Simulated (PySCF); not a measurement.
# Excited-state calculation of C21H27B

System: C21H27B.
Method: TDDFT PBE0/def2-SVP, vertical, gas phase, core orbitals frozen in the response, virtual orbitals cut by energy (PySCF 2.14.0).

The geometry comes from this level: GFN2-xTB.

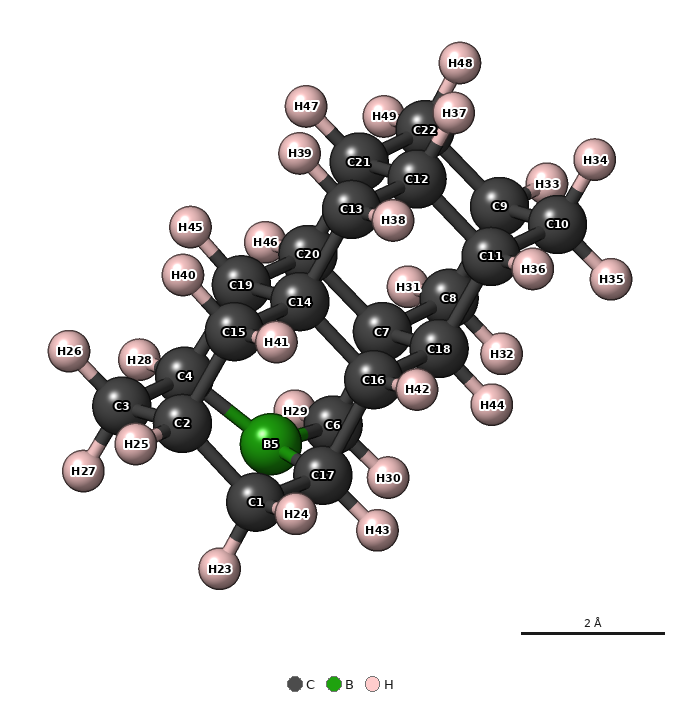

The input geometry (ball-and-stick view, seen at a tilt; atoms are numbered from 1 in the order of the input).

### Key numbers

- outcome: converged
- total energy: −839.853357 hartree
- HOMO: −6.91 eV
- LUMO: −0.32 eV
- dipole moment: 0.54 D
- mean polarisability: 200.78 a.u.
- lowest singlet excitation: 5.19 eV
- hardware: 1 CPU thread, shared host
- wall time: 4.8 min
- peak memory: 0.81 GiB

### Input file
```
{"job": {"kind": "uv", "basis": "def2-SVP", "grid": 1, "kgrid": 0, "vcut": 1.5, "nstates": 6, "ntriplets": 2, "tda": false, "delta": [], "pop": true, "xc": "PBE0"}, "charge": 0, "multiplicity": 1}
C      3.141599     1.433935     0.500011
C      3.445630    -0.053483     0.319291
C      3.263025    -0.490925    -1.134230
C      1.821819    -0.250438    -1.587677
B      1.297954     1.201708    -1.318848
C     -0.109404     1.581480    -1.870537
C     -0.984162     0.717885    -0.918274
C     -2.455034     0.936048    -1.284828
C     -3.361367     0.109724    -0.378635
C     -3.137093     0.535482     1.070271
C     -1.675055     0.301709     1.445718
C     -1.332721    -1.181742     1.294039
C      0.117014    -1.428749     1.693025
C      1.051486    -0.610021     0.797440
C      2.504066    -0.863907     1.204118
C      0.717654     0.878820     0.950970
C      1.696600     1.736796     0.099010
C     -0.742115     1.118685     0.543459
C      0.837600    -1.023602    -0.663645
C     -0.623151    -0.767465    -1.057363
C     -1.555405    -1.593363    -0.162575
C     -3.016922    -1.368264    -0.545193
H      3.818721     2.029860    -0.116817
H      3.314898     1.712501     1.543612
H      4.481818    -0.245645     0.622634
H      3.520629    -1.550067    -1.226663
H      3.942216     0.071020    -1.780042
H      1.696908    -0.631911    -2.606048
H     -0.322568     1.284128    -2.898302
H     -0.407072     2.625155    -1.759520
H     -2.613969     0.651740    -2.328256
H     -2.699065     1.997001    -1.186572
H     -4.408929     0.277975    -0.654971
H     -3.784493    -0.040760     1.736143
H     -3.388990     1.592052     1.190045
H     -1.518215     0.602689     2.489055
H     -1.993035    -1.772330     1.940466
H      0.268340    -1.147831     2.739234
H      0.353102    -2.492534     1.598393
H      2.727519    -1.930202     1.111017
H      2.643174    -0.585511     2.252292
H      0.838126     1.159037     2.005832
H      1.481500     2.791236     0.299402
H     -0.971330     2.184593     0.662543
H      1.043553    -2.097993    -0.758768
H     -0.765927    -1.072083    -2.101230
H     -1.312330    -2.657085    -0.277416
H     -3.662189    -1.978740     0.091592
H     -3.182979    -1.673846    -1.581121
```

The first line tells a small driver script what to run in PySCF; the rest is the geometry in Å.

Command:
```bash
OMP_NUM_THREADS=1 python <driver script> task.json out
```

### Output
```
start: PBE on a coarse grid of 37044 points
cycle   1  E = -839.2178872149  dE =  2.996e+00  |g| = 9.612e-01  |ddm| = 8.541e+00
cycle   2  E = -838.5852040621  dE =  6.327e-01  |g| = 1.856e+00  |ddm| = 4.637e+00
cycle   3  E = -839.4750912244  dE = -8.899e-01  |g| = 3.012e-01  |ddm| = 3.783e+00
cycle   4  E = -839.4935811042  dE = -1.849e-02  |g| = 9.268e-02  |ddm| = 7.942e-01
cycle   5  E = -839.4954784626  dE = -1.897e-03  |g| = 2.508e-02  |ddm| = 1.723e-01
cycle   6  E = -839.4955959332  dE = -1.175e-04  |g| = 1.243e-02  |ddm| = 6.198e-02
cycle   7  E = -839.4956333119  dE = -3.738e-05  |g| = 1.293e-03  |ddm| = 2.038e-02
final grid: 156240 points
cycle   8  E = -839.8528668071  dE = -1.138e-02  |g| = 4.279e-02  |ddm| = 1.539e+00
cycle   9  E = -839.8524942015  dE =  3.726e-04  |g| = 5.890e-02  |ddm| = 1.571e-01
cycle  10  E = -839.8533413415  dE = -8.471e-04  |g| = 8.429e-03  |ddm| = 1.196e-01
cycle  11  E = -839.8533560832  dE = -1.474e-05  |g| = 2.827e-03  |ddm| = 2.318e-02
cycle  12  E = -839.8533553143  dE =  7.689e-07  |g| = 6.697e-04  |ddm| = 5.262e-03
cycle  13  E = -839.8533586386  dE = -3.324e-06  |g| = 2.666e-04  |ddm| = 1.531e-03
cycle  14  E = -839.8533569638  dE =  1.675e-06  |g| = 3.665e-05  |ddm| = 4.832e-04
converged SCF energy = -839.8533569638

Static polarisability (au): isotropic 200.781, principal 181.881 190.857 229.604

Singlet excitations
state   eV       nm        f      main configurations
  1   5.1947    238.7   0.00070   H-1->L 0.97
  2   5.2328    236.9   0.00264   H->L 0.88
  3   6.0640    204.5   0.01598   H-2->L 0.82, H->L 0.09
  4   6.3496    195.3   0.00034   H-3->L 0.94
  5   6.3559    195.1   0.02029   H-4->L 0.80, H-2->L 0.10
  6   6.5932    188.0   0.00213   H-5->L 0.96

Triplet excitations (Tamm-Dancoff, eV): 4.7311 4.8484
```

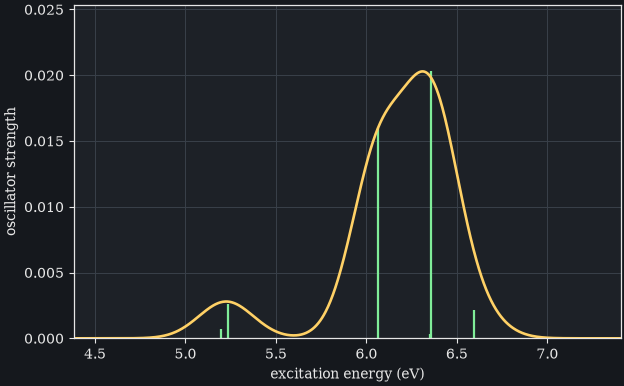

Computed excitations as sticks (degenerate states added up, dark ones marked on the axis), with a Gaussian envelope of 0.35 eV full width at half maximum, scaled to the tallest. Of the 6 states the lowest lies at 5.19 eV (f = 0.001); the strongest line is at 6.36 eV, or 195 nm (f = 0.020).

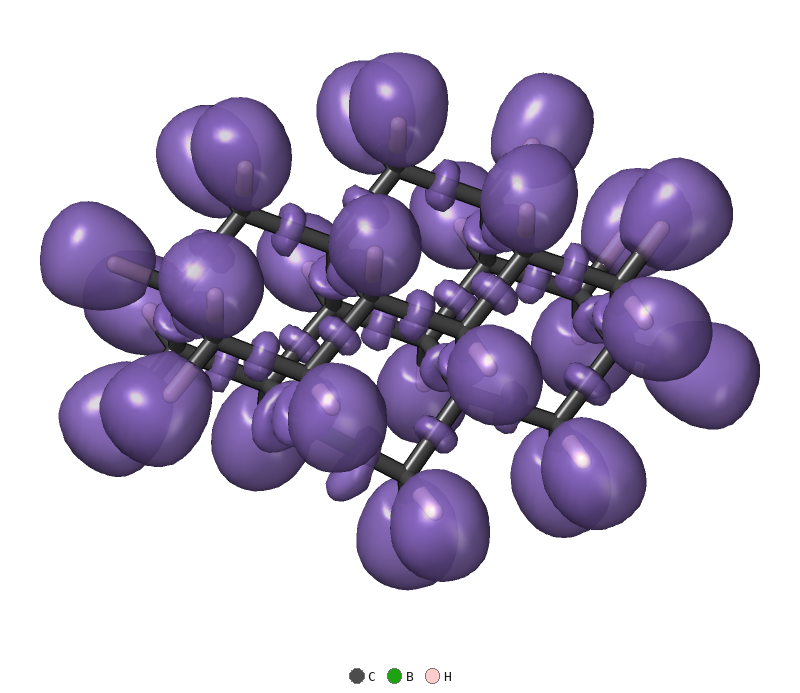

Isosurface of the ELF at 0.85 (purple), seen at a tilt. Only the valence region is drawn (cores and ρ < 0.01 e/Å³ removed). Profiles from the grid: C–C (1.52 Å): the ELF peaks at about 0.95 between the atoms (a shared electron pair). C–B (1.56 Å): the ELF peaks at about 1 between the atoms, which marks a shared electron pair.

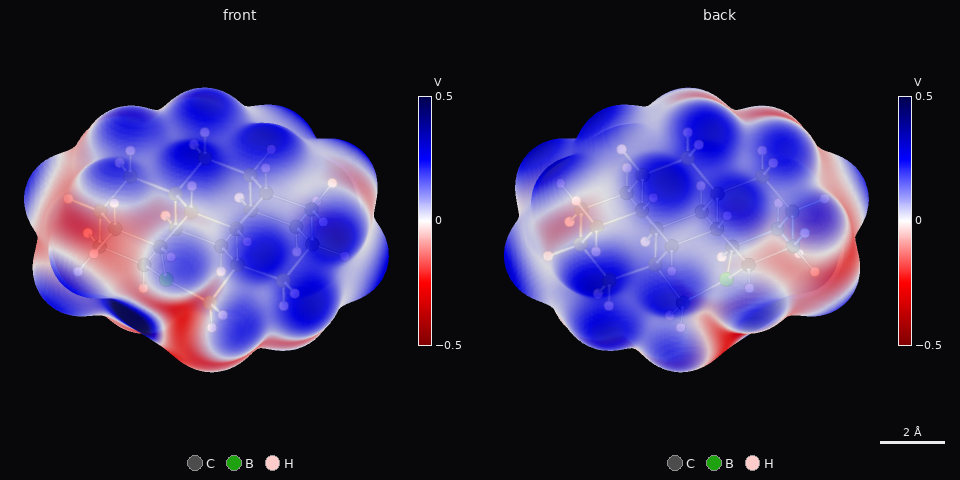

The molecular electrostatic potential painted on the density surface at 0.001 e/bohr³, seen at a tilt and from behind; red is negative and blue positive. Its dipole moment is 0.54 D.

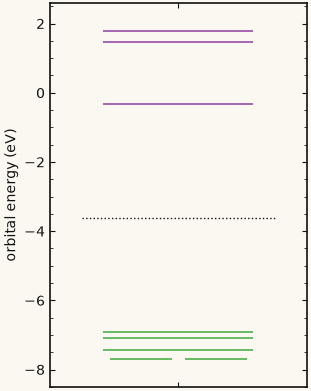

Orbital energies near the frontier; the dotted line parts filled from empty levels, and levels within 0.02 eV of each other stand side by side. Highest filled −6.91 eV, lowest empty −0.32 eV, 6.59 eV apart.

Hardware used: one thread of Arm Neoverse V1. The machine was shared with other jobs.
